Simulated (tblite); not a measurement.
# Geometry relaxation, with input and output: C2H10Si2 (charge −1)

- system: C2H10Si2, charge −1, multiplicity 2
- method: GFN2-xTB geometry optimisation, gas phase (tblite 0.8.0)

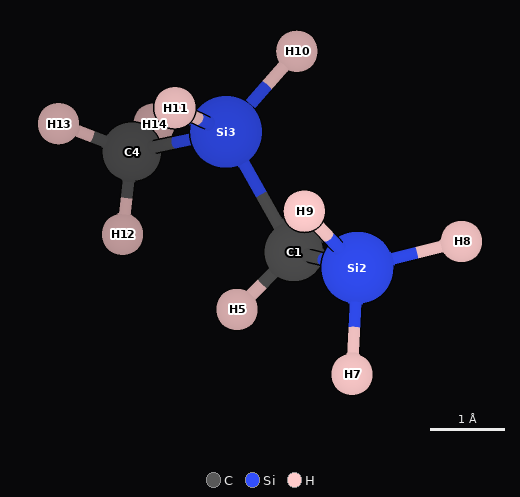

**Figure 1.** The input geometry (ball-and-stick view, seen at a tilt; atoms are numbered from 1 in the order of the input). Bond lengths as drawn: C–H 1.09 to 1.14 Å, C–Si 1.86 to 1.88 Å and H–Si 1.46 to 1.50 Å.

### Input file
```
{"job": {"kind": "relax", "xc": "GFN2-xTB", "basis": "xTB"}, "charge": -1, "multiplicity": 2}
C      0.577956    -0.655621    -0.055954
Si     2.296592    -0.072298     0.356004
Si    -0.658636     0.749364    -0.246372
C     -2.326359    -0.018309     0.028359
H      0.215083    -1.255025     0.792330
H      0.564488    -1.298223    -0.973443
H      2.896342    -1.097058     1.260419
H      3.179280     0.037581    -0.801978
H      2.190875     1.193621     1.066122
H     -0.521698     1.365650    -1.604766
H     -0.463312     1.768701     0.778651
H     -2.163804    -1.014898     0.554299
H     -2.959166     0.582704     0.712698
H     -2.843799    -0.258772    -0.897649
```

The first line tells a small driver script what to run in tblite; the rest is the geometry in Å.

Run on 1 CPU thread, shared host.

Launched with:
```bash
OMP_NUM_THREADS=1 python <driver script> task.json out
```

### The program's output
```
step      E/eV     max force
  0    -350.87812    2.176
  1    -351.05796    1.246
  2    -351.16160    0.727
  3    -351.20782    0.737
  4    -351.26830    0.469
  5    -351.28743    0.501
  6    -351.31451    0.471
  7    -351.34037    0.484
  8    -351.36653    0.519
  9    -351.38819    0.451
 10    -351.41297    0.401
 11    -351.42329    0.298
 12    -351.43141    0.252
 13    -351.44042    0.303
 14    -351.44712    0.338
 15    -351.45539    0.326
 16    -351.46567    0.346
 17    -351.47706    0.302
 18    -351.48965    0.360
 19    -351.50615    0.392
 20    -351.52549    0.478
 21    -351.54276    0.390
 22    -351.55529    0.263
 23    -351.56641    0.262
 24    -351.57366    0.242
 25    -351.57965    0.315
 26    -351.58559    0.266
 27    -351.59106    0.244
 28    -351.59521    0.193
 29    -351.59925    0.281
 30    -351.60458    0.296
 31    -351.60983    0.213
 32    -351.61418    0.176
 33    -351.61808    0.164
 34    -351.62261    0.250
 35    -351.62720    0.243
 36    -351.63093    0.154
 37    -351.63387    0.136
 38    -351.63655    0.134
 39    -351.63930    0.172
 40    -351.64171    0.141
 41    -351.64341    0.098
 42    -351.64494    0.118
 43    -351.64723    0.192
 44    -351.65112    0.236
 45    -351.65659    0.251
 46    -351.66180    0.222
 47    -351.66528    0.144
 48    -351.66722    0.132
 49    -351.66905    0.141
 50    -351.67185    0.201
 51    -351.67514    0.236
 52    -351.67817    0.191
 53    -351.68054    0.124
 54    -351.68277    0.112
 55    -351.68485    0.130
 56    -351.68674    0.142
 57    -351.68842    0.178
 58    -351.69002    0.127
 59    -351.69188    0.133
 60    -351.69445    0.142
 61    -351.69562    0.113
 62    -351.69727    0.079
 63    -351.69861    0.089
 64    -351.70025    0.102
 65    -351.70213    0.119
 66    -351.70441    0.121
 67    -351.70670    0.123
 68    -351.70849    0.112
 69    -351.70972    0.087
 70    -351.71081    0.088
 71    -351.71223    0.097
 72    -351.71372    0.090
 73    -351.71481    0.087
 74    -351.71591    0.090
 75    -351.71709    0.080
 76    -351.71851    0.078
 77    -351.71976    0.069
 78    -351.72061    0.067
 79    -351.72125    0.074
 80    -351.72195    0.076
 81    -351.72286    0.084
 82    -351.72381    0.102
 83    -351.72451    0.092
 84    -351.72501    0.068
 85    -351.72550    0.071
 86    -351.72613    0.073
 87    -351.72697    0.088
 88    -351.72799    0.121
 89    -351.72901    0.109
 90    -351.72979    0.061
 91    -351.73027    0.045
 92    -351.73061    0.047
 93    -351.73093    0.043
 94    -351.73123    0.039
 95    -351.73149    0.039
 96    -351.73174    0.048
 97    -351.73202    0.045
 98    -351.73232    0.039
 99    -351.73258    0.033
100    -351.73276    0.034
101    -351.73284    0.021
102    -351.73288    0.013
103    -351.73290    0.012
104    -351.73293    0.019
105    -351.73298    0.026
106    -351.73304    0.026
107    -351.73310    0.023
108    -351.73315    0.014
109    -351.73319    0.013
110    -351.73323    0.014
111    -351.73328    0.024
112    -351.73335    0.031
113    -351.73343    0.031
114    -351.73353    0.022
115    -351.73363    0.021
116    -351.73372    0.024
117    -351.73380    0.028
118    -351.73385    0.022
119    -351.73387    0.011
120    -351.73389    0.010
121    -351.73390    0.008
122    -351.73391    0.009
123    -351.73393    0.009
124    -351.73394    0.009
125    -351.73394    0.007
```

### Trajectory as extended XYZ (Å, eV, eV/Å), 16 of the 26 frames kept, from step=0 to step=125
```
14
Properties=species:S:1:pos:R:3:forces:R:3 step=0 energy=-350.87812
C     0.5780   -0.6556   -0.0560   -0.1890  -0.3730  -0.5150
Si    2.2966   -0.0723    0.3560    1.6420  -1.4260  -0.0710
Si   -0.6586    0.7494   -0.2464   -0.5540   1.6690  -0.9010
C    -2.3264   -0.0183    0.0284   -0.7110  -1.2020   1.1200
H     0.2151   -1.2550    0.7923    0.1330  -0.2310  -0.2100
H     0.5645   -1.2982   -0.9734    0.0280   0.1800   0.6330
H     2.8963   -1.0971    1.2604    0.1900   0.3450   0.0150
H     3.1793    0.0376   -0.8020    0.0180   0.0040  -0.1600
H     2.1909    1.1936    1.0661   -0.4200   0.7810   0.5060
H    -0.5217    1.3657   -1.6048    0.0550  -0.5050  -0.1140
H    -0.4633    1.7687    0.7787    0.2740   0.0050   0.6550
H    -2.1638   -1.0149    0.5543   -0.4340   0.9550  -0.5240
H    -2.9592    0.5827    0.7127    0.1220  -0.4280  -0.6030
H    -2.8438   -0.2588   -0.8976   -0.1530   0.2260   0.1690
14
Properties=species:S:1:pos:R:3:forces:R:3 step=10 energy=-351.41297
C     0.5633   -0.5836   -0.0828    0.1120  -0.0460   0.0490
Si    2.3565   -0.1831    0.3507   -0.0850  -0.2410  -0.0050
Si   -0.7412    0.9028   -0.2773   -0.1110   0.0180   0.0680
C    -2.3961   -0.0254    0.0432    0.1000   0.1480  -0.0990
H     0.2088   -1.2207    0.7440   -0.0790   0.0430  -0.0650
H     0.5272   -1.2353   -0.9677   -0.0320   0.0400  -0.0180
H     3.1084   -1.0101    1.3583    0.0470   0.1330  -0.1460
H     3.2426    0.0459   -0.7989    0.0370  -0.0730  -0.0380
H     2.2135    1.1080    1.0660    0.0810   0.3030   0.2500
H    -0.5100    1.2164   -1.7266   -0.1090  -0.1910   0.1170
H    -0.3595    1.7155    0.9322   -0.0690  -0.2440  -0.0860
H    -2.2207   -0.9856    0.5238    0.0650  -0.0630   0.0390
H    -3.0820    0.5220    0.6847    0.0170   0.1000   0.0210
H    -2.9270   -0.2394   -0.8808    0.0260   0.0730  -0.0880
14
Properties=species:S:1:pos:R:3:forces:R:3 step=15 energy=-351.45539
C     0.5615   -0.5776   -0.0858   -0.0460   0.0740   0.0240
Si    2.3448   -0.1890    0.3585    0.1940   0.2440   0.0960
Si   -0.7506    0.9052   -0.2666    0.0290  -0.1180  -0.1710
C    -2.4064   -0.0051    0.0331   -0.0130  -0.0050   0.0010
H     0.1758   -1.2021    0.7297   -0.0150  -0.1280   0.0110
H     0.5092   -1.2053   -0.9844    0.0530  -0.0560   0.0080
H     3.1790   -0.9559    1.3430   -0.0070  -0.0550  -0.0560
H     3.2528    0.0212   -0.7894   -0.1160  -0.0580  -0.0170
H     2.2630    1.1187    1.1094   -0.0050  -0.0230  -0.0130
H    -0.5452    1.1259   -1.7216   -0.0970  -0.0580  -0.1340
H    -0.3598    1.6377    0.9506   -0.0250   0.0590   0.2950
H    -2.2148   -0.9693    0.5105   -0.0740   0.0440  -0.0390
H    -3.0960    0.5363    0.6821    0.0760   0.0140  -0.0680
H    -2.9294   -0.2134   -0.9004    0.0460   0.0650   0.0610
14
Properties=species:S:1:pos:R:3:forces:R:3 step=25 energy=-351.57965
C     0.5842   -0.5765   -0.0539    0.0900   0.0230   0.0510
Si    2.3273   -0.0765    0.4084    0.1550   0.1160   0.0380
Si   -0.6628    0.8775   -0.2641   -0.2550  -0.0870  -0.1620
C    -2.3822    0.0523    0.0045   -0.0090   0.0780  -0.0350
H     0.1912   -1.2407    0.7214   -0.0210  -0.0820   0.0130
H     0.6267   -1.1740   -0.9682   -0.0350  -0.0600  -0.0280
H     3.2197   -0.9415    1.2526   -0.0660  -0.0380   0.0320
H     3.1354   -0.0394   -0.8305   -0.0050   0.1270  -0.0730
H     2.3214    1.1813    1.1871    0.0000  -0.0500  -0.0530
H    -0.6902    0.9024   -1.8078    0.1130  -0.1050   0.0840
H    -0.4697    1.4748    1.1252    0.0180  -0.0590   0.1040
H    -2.2661   -0.9264    0.4743    0.0020   0.0190   0.0200
H    -3.0382    0.6332    0.6526    0.0030   0.0310  -0.0430
H    -2.9128   -0.1191   -0.9330    0.0100   0.0860   0.0500
14
Properties=species:S:1:pos:R:3:forces:R:3 step=35 energy=-351.62720
C     0.6146   -0.6134   -0.0332    0.0990  -0.0600   0.0600
Si    2.3427   -0.0322    0.3880   -0.1350  -0.0220   0.0740
Si   -0.6477    0.8219   -0.2521   -0.2090   0.0070  -0.1230
C    -2.4154    0.0992   -0.0079    0.0360   0.0090  -0.0260
H     0.2469   -1.2902    0.7449    0.0530  -0.0370   0.0170
H     0.6594   -1.2045   -0.9529    0.0050  -0.0620   0.0370
H     3.1722   -0.9649    1.2253    0.0350   0.0790  -0.1040
H     3.1144    0.1143   -0.8639    0.0490   0.0340   0.0310
H     2.3562    1.2170    1.1748   -0.0060  -0.0680  -0.0310
H    -0.6105    0.7435   -1.8035   -0.0400   0.0380   0.0480
H    -0.4976    1.3500    1.1852    0.0410   0.0120   0.0440
H    -2.3470   -0.8806    0.4669   -0.0380  -0.0470   0.0150
H    -3.0445    0.7116    0.6376    0.0580   0.0630  -0.0210
H    -2.9599   -0.0443   -0.9405    0.0520   0.0530  -0.0220
14
Properties=species:S:1:pos:R:3:forces:R:3 step=40 energy=-351.64171
C     0.6176   -0.6484   -0.0191   -0.0580   0.0170  -0.0090
Si    2.3195   -0.0096    0.3854    0.1190  -0.0090  -0.0750
Si   -0.6525    0.7918   -0.2555    0.0820  -0.0460   0.1030
C    -2.4265    0.1117   -0.0152   -0.0190   0.0100  -0.0040
H     0.2805   -1.3298    0.7674   -0.0210   0.0050   0.0380
H     0.6700   -1.2468   -0.9329    0.0240  -0.0410   0.0140
H     3.1758   -0.9506    1.1703    0.0830  -0.0010   0.0290
H     3.1194    0.1847   -0.8465   -0.0540   0.0250  -0.0050
H     2.3714    1.2296    1.1740   -0.0850  -0.0140   0.0330
H    -0.6019    0.7000   -1.7979   -0.0410   0.0260  -0.0230
H    -0.4973    1.3041    1.2074    0.0140  -0.0080  -0.0520
H    -2.4055   -0.8709    0.4626   -0.0350   0.0350  -0.0240
H    -3.0224    0.7624    0.6234   -0.0060  -0.0110  -0.0210
H    -2.9644   -0.0008   -0.9547   -0.0040   0.0110  -0.0040
14
Properties=species:S:1:pos:R:3:forces:R:3 step=50 energy=-351.67185
C     0.6589   -0.7340    0.0181   -0.0750   0.0320  -0.0140
Si    2.3362    0.0044    0.3621    0.0700   0.0460  -0.0480
Si   -0.6228    0.6887   -0.2358   -0.0530   0.0100   0.1930
C    -2.4645    0.1707   -0.0419    0.0310  -0.0020  -0.0150
H     0.3560   -1.3743    0.8502    0.0090  -0.0370   0.0190
H     0.7136   -1.3766   -0.8628    0.0020  -0.0490  -0.0160
H     3.3249   -0.8802    1.0694    0.0110   0.0280  -0.0390
H     3.0551    0.3601   -0.8831   -0.0890  -0.0410   0.0180
H     2.2787    1.1896    1.2281   -0.0180  -0.0140   0.0630
H    -0.6185    0.6069   -1.7647    0.1070  -0.0110  -0.1230
H    -0.4762    1.1805    1.2307   -0.0040   0.0300  -0.0390
H    -2.5731   -0.8121    0.4230    0.0130   0.0410  -0.0120
H    -3.0121    0.8785    0.5799    0.0140  -0.0370  -0.0240
H    -2.9724    0.1253   -1.0045   -0.0180   0.0030   0.0380
14
Properties=species:S:1:pos:R:3:forces:R:3 step=60 energy=-351.69445
C     0.6704   -0.8158    0.0777    0.0260  -0.0120  -0.0040
Si    2.3053    0.0434    0.3365    0.0580   0.0110   0.0720
Si   -0.5950    0.6016   -0.2096   -0.0220   0.1000   0.0980
C    -2.4739    0.2202   -0.0742    0.0250  -0.0120  -0.0120
H     0.4330   -1.4453    0.9371   -0.0570   0.0110   0.0310
H     0.7440   -1.4791   -0.7845   -0.0430  -0.0630  -0.0320
H     3.4330   -0.7785    0.9076    0.0050  -0.0190  -0.0260
H     2.8843    0.4775   -0.9488   -0.0640   0.0450  -0.0010
H     2.1988    1.1171    1.3380    0.0180  -0.0070  -0.0400
H    -0.5082    0.5267   -1.7449   -0.0090  -0.0210  -0.0200
H    -0.4883    1.1222    1.2457    0.0010  -0.0020  -0.0120
H    -2.6746   -0.7486    0.3842    0.0350  -0.0440  -0.0250
H    -2.9741    0.9612    0.5467    0.0080   0.0190  -0.0280
H    -2.9705    0.2248   -1.0426    0.0210  -0.0060   0.0000
14
Properties=species:S:1:pos:R:3:forces:R:3 step=65 energy=-351.70213
C     0.6623   -0.8334    0.1048   -0.0850   0.0310  -0.0170
Si    2.2958    0.0380    0.3438   -0.0360  -0.0350  -0.0940
Si   -0.5791    0.6134   -0.1946    0.0230  -0.0960  -0.0660
C    -2.4574    0.2208   -0.0867    0.0310   0.0060   0.0020
H     0.4046   -1.4574    0.9658    0.0290   0.0750  -0.0180
H     0.7172   -1.4997   -0.7602    0.0000   0.0010   0.0580
H     3.4758   -0.7458    0.8467    0.0260  -0.0760  -0.0010
H     2.7952    0.5052   -0.9669   -0.0430   0.0390   0.0610
H     2.1942    1.0849    1.3677    0.0130   0.0460   0.0060
H    -0.4740    0.5212   -1.7348   -0.0010   0.0070   0.0170
H    -0.4891    1.1379    1.2473    0.0110   0.0140   0.0710
H    -2.6567   -0.7547    0.3621    0.0180   0.0550  -0.0110
H    -2.9555    0.9667    0.5313   -0.0360  -0.0660  -0.0150
H    -2.9495    0.2302   -1.0578    0.0500   0.0000   0.0060
14
Properties=species:S:1:pos:R:3:forces:R:3 step=75 energy=-351.71709
C     0.6397   -0.8646    0.1544   -0.0630   0.0430  -0.0010
Si    2.2544    0.0437    0.3249    0.0320   0.0370  -0.0420
Si   -0.5480    0.6123   -0.1760    0.0190  -0.0380   0.0240
C    -2.4237    0.2314   -0.1136    0.0420  -0.0090   0.0040
H     0.3990   -1.4387    1.0502    0.0050   0.0270   0.0270
H     0.6767   -1.5696   -0.6778    0.0050   0.0050   0.0250
H     3.4698   -0.7687    0.6931    0.0030  -0.0120   0.0010
H     2.6411    0.6375   -0.9630    0.0310  -0.0050  -0.0290
H     2.2227    1.0600    1.3861    0.0110  -0.0460   0.0140
H    -0.4106    0.4972   -1.7181    0.0020   0.0170   0.0050
H    -0.4907    1.1198    1.2870   -0.0040   0.0000   0.0310
H    -2.6311   -0.7442    0.3259   -0.0060  -0.0300  -0.0550
H    -2.9441    0.9628    0.5009   -0.0310   0.0190  -0.0690
H    -2.8713    0.2485   -1.1051   -0.0450  -0.0080   0.0660
14
Properties=species:S:1:pos:R:3:forces:R:3 step=85 energy=-351.72550
C     0.6221   -0.8422    0.1786   -0.0250   0.0460   0.0110
Si    2.2526    0.0449    0.2955    0.0330   0.0140   0.0020
Si   -0.5459    0.6429   -0.1588   -0.0020  -0.0190   0.0310
C    -2.4115    0.2113   -0.1322    0.0160   0.0100   0.0030
H     0.3961   -1.3631    1.1094   -0.0030  -0.0240   0.0080
H     0.6281   -1.5873   -0.6184   -0.0080   0.0240   0.0160
H     3.4520   -0.8072    0.6188    0.0430  -0.0150  -0.0070
H     2.6298    0.6563   -0.9882   -0.0030  -0.0080   0.0140
H     2.2576    1.0078    1.4083    0.0200  -0.0080  -0.0340
H    -0.3845    0.5538   -1.7005    0.0130   0.0090   0.0020
H    -0.5024    1.1413    1.3190   -0.0460  -0.0270  -0.0480
H    -2.5913   -0.7758    0.2945   -0.0290   0.0170  -0.0100
H    -2.9671    0.9267    0.4698   -0.0210  -0.0150   0.0000
H    -2.8516    0.2180   -1.1269    0.0090  -0.0040   0.0110
14
Properties=species:S:1:pos:R:3:forces:R:3 step=90 energy=-351.72979
C     0.6186   -0.8175    0.2042    0.0420  -0.0390   0.0200
Si    2.2735    0.0351    0.2845   -0.0110  -0.0230  -0.0090
Si   -0.5577    0.6539   -0.1398   -0.0080   0.0340  -0.0320
C    -2.4169    0.2021   -0.1487   -0.0300  -0.0100   0.0070
H     0.3996   -1.3240    1.1459    0.0150  -0.0050   0.0040
H     0.5926   -1.5768   -0.5790    0.0400   0.0140   0.0000
H     3.4769   -0.8342    0.5620   -0.0140   0.0110   0.0000
H     2.6368    0.6635   -0.9965   -0.0290  -0.0190   0.0180
H     2.3122    0.9864    1.4064    0.0230  -0.0040  -0.0200
H    -0.3646    0.5796   -1.6793    0.0050   0.0150   0.0060
H    -0.5578    1.1334    1.3340    0.0080   0.0180   0.0200
H    -2.5980   -0.7871    0.2705   -0.0050  -0.0280   0.0160
H    -2.9852    0.9079    0.4522   -0.0460   0.0060  -0.0180
H    -2.8462    0.2052   -1.1476    0.0100   0.0310  -0.0110
14
Properties=species:S:1:pos:R:3:forces:R:3 step=100 energy=-351.73276
C     0.6219   -0.8109    0.2347   -0.0040  -0.0020   0.0000
Si    2.2822    0.0311    0.2781    0.0280  -0.0140  -0.0130
Si   -0.5671    0.6569   -0.1161    0.0030  -0.0140   0.0010
C    -2.4280    0.2008   -0.1648   -0.0150  -0.0080   0.0040
H     0.4151   -1.3092    1.1836    0.0050   0.0010  -0.0020
H     0.5976   -1.5785   -0.5407   -0.0140   0.0070   0.0000
H     3.4915   -0.8470    0.5008   -0.0230   0.0120   0.0050
H     2.6009    0.6674   -1.0092   -0.0080  -0.0040  -0.0030
H     2.3745    0.9718    1.4039   -0.0030   0.0150   0.0040
H    -0.3492    0.5974   -1.6512    0.0080   0.0040   0.0080
H    -0.5876    1.1299    1.3599    0.0040  -0.0040   0.0030
H    -2.6169   -0.7929    0.2422    0.0030  -0.0090  -0.0010
H    -3.0206    0.8987    0.4230    0.0040   0.0090  -0.0010
H    -2.8304    0.2120   -1.1753    0.0120   0.0060  -0.0050
14
Properties=species:S:1:pos:R:3:forces:R:3 step=110 energy=-351.73323
C     0.6227   -0.8111    0.2404   -0.0090   0.0050  -0.0010
Si    2.2820    0.0320    0.2735    0.0110  -0.0010   0.0010
Si   -0.5671    0.6555   -0.1063    0.0020  -0.0090   0.0080
C    -2.4276    0.1988   -0.1675    0.0020   0.0070  -0.0010
H     0.4240   -1.3090    1.1906   -0.0090  -0.0090   0.0050
H     0.5900   -1.5766   -0.5361    0.0040  -0.0130  -0.0010
H     3.4884   -0.8468    0.4982   -0.0040   0.0090  -0.0020
H     2.5890    0.6624   -1.0188    0.0080  -0.0020  -0.0050
H     2.3789    0.9780    1.3960   -0.0050   0.0040  -0.0100
H    -0.3430    0.6025   -1.6405    0.0070   0.0060  -0.0010
H    -0.5886    1.1224    1.3712   -0.0080  -0.0010   0.0050
H    -2.6248   -0.7957    0.2341    0.0110   0.0030  -0.0020
H    -3.0216    0.8986    0.4161   -0.0070   0.0040   0.0060
H    -2.8185    0.2166   -1.1822   -0.0020  -0.0020  -0.0030
14
Properties=species:S:1:pos:R:3:forces:R:3 step=115 energy=-351.73363
C     0.6220   -0.8163    0.2457    0.0110  -0.0170  -0.0030
Si    2.2794    0.0331    0.2672   -0.0130  -0.0020  -0.0050
Si   -0.5662    0.6525   -0.0938    0.0120   0.0020  -0.0090
C    -2.4271    0.2019   -0.1696    0.0020  -0.0020  -0.0030
H     0.4307   -1.3191    1.1957   -0.0050   0.0170  -0.0120
H     0.5877   -1.5807   -0.5326    0.0000   0.0020   0.0070
H     3.4878   -0.8386    0.5014    0.0070  -0.0040  -0.0030
H     2.5878    0.6503   -1.0318   -0.0030  -0.0080   0.0040
H     2.3729    0.9916    1.3778   -0.0010   0.0130   0.0060
H    -0.3335    0.6121   -1.6300   -0.0010   0.0010   0.0180
H    -0.5965    1.1107    1.3875   -0.0020  -0.0110  -0.0030
H    -2.6297   -0.7941    0.2255    0.0100   0.0050   0.0120
H    -3.0222    0.9019    0.4135   -0.0060  -0.0130  -0.0150
H    -2.8093    0.2222   -1.1876   -0.0090   0.0170   0.0060
14
Properties=species:S:1:pos:R:3:forces:R:3 step=125 energy=-351.73394
C     0.6212   -0.8174    0.2471    0.0050  -0.0050   0.0010
Si    2.2779    0.0326    0.2648   -0.0020  -0.0010  -0.0010
Si   -0.5646    0.6546   -0.0873   -0.0010  -0.0030  -0.0020
C    -2.4251    0.2027   -0.1717    0.0000   0.0000   0.0010
H     0.4291   -1.3178    1.1976    0.0000   0.0040   0.0000
H     0.5848   -1.5822   -0.5303    0.0000   0.0000   0.0020
H     3.4881   -0.8359    0.5064   -0.0010   0.0000   0.0000
H     2.5860    0.6339   -1.0417   -0.0010   0.0000   0.0020
H     2.3701    1.0049    1.3640    0.0010   0.0010   0.0000
H    -0.3272    0.6240   -1.6203    0.0000   0.0040  -0.0020
H    -0.6014    1.0980    1.3983    0.0010   0.0000   0.0000
H    -2.6240   -0.7945    0.2218   -0.0020   0.0030  -0.0040
H    -3.0259    0.8983    0.4105    0.0020  -0.0020  -0.0010
H    -2.8052    0.2262   -1.1905    0.0000  -0.0010   0.0050
```

### Results in brief

```csv
quantity,value
outcome,converged
total energy,−351.7339 eV
wall time,2.9 s
peak memory,0.17 GiB
```

Hardware used: one thread of Arm Neoverse V1. The machine was shared with other jobs.
